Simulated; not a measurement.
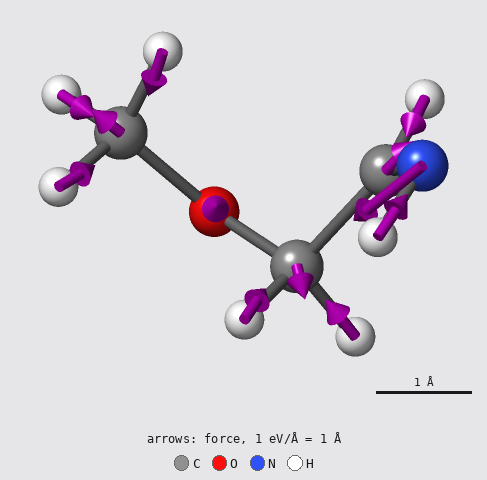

Starting geometry of C3H7NO with the computed forces as purple arrows. The picture is a ball-and-stick view, seen at a tilt.

The start comes from PBE-D4/def2-SVP.

Level of theory: RKS PBE0-D4/def2-TZVP.

Input file:
```yaml
crystal:
  periodic: [false, false, false]
  atoms:
    - {symbol: C, position_ang: [-1.026262, -0.201009, 1.342518]}
    - {symbol: O, position_ang: [0.383758, -0.181733, 1.260211]}
    - {symbol: C, position_ang: [0.857501, 0.377105, 0.056736]}
    - {symbol: C, position_ang: [0.592117, -0.494665, -1.159392]}
    - {symbol: N, position_ang: [0.245698, -0.129152, -2.334131]}
    - {symbol: H, position_ang: [-1.295402, -0.658273, 2.314181]}
    - {symbol: H, position_ang: [-1.497243, -0.799344, 0.526201]}
    - {symbol: H, position_ang: [-1.459210, 0.828744, 1.301223]}
    - {symbol: H, position_ang: [0.444395, 1.404221, -0.124384]}
    - {symbol: H, position_ang: [1.959609, 0.477922, 0.177619]}
    - {symbol: H, position_ang: [0.753005, -1.582744, -0.975273]}
    - {symbol: H, position_ang: [0.119233, 0.903727, -2.351610]}
basis:
  gaussian: {orbitals: def2-TZVP}
hamiltonian: {xc: pbe0, dispersion: d4}
relax: {f_tol: 0.005, max_steps: 150}
```

Launched with:
```bash
dft run in.yaml --threads 4 --pin off --events-out ev --progress --plain --max-ram 10444MiB
```

Is this structure relaxed? If not, where do the atoms go?

Answer. It isn't relaxed: the largest force vector, on N5, is 1.24 eV/Å. The final displacements follow the starting forces only in part (cosine between the two patterns 0.55). The largest move after the best rigid fit is that of H8, 0.045 Å. Largest moves by element: H 0.045 Å, N 0.043 Å, C 0.020 Å, O 0.011 Å. Some distances before and after: C1–H7 1.116 → 1.097 Å, C3–H10 1.113 → 1.096 Å, C1–H6 1.107 → 1.090 Å, N5–H12 1.041 → 1.023 Å. After 6 geometry steps the energy has fallen by 1.39 kcal/mol. The largest force component goes from 1.2 to 0.0039 eV/Å.

Run time: the PBE0-D4/def2-TZVP relaxation behind this (12 atoms in its input) took 21 s (wall time) on 4 threads of Arm Neoverse V1. The host was shared with other jobs. The program was a development build.
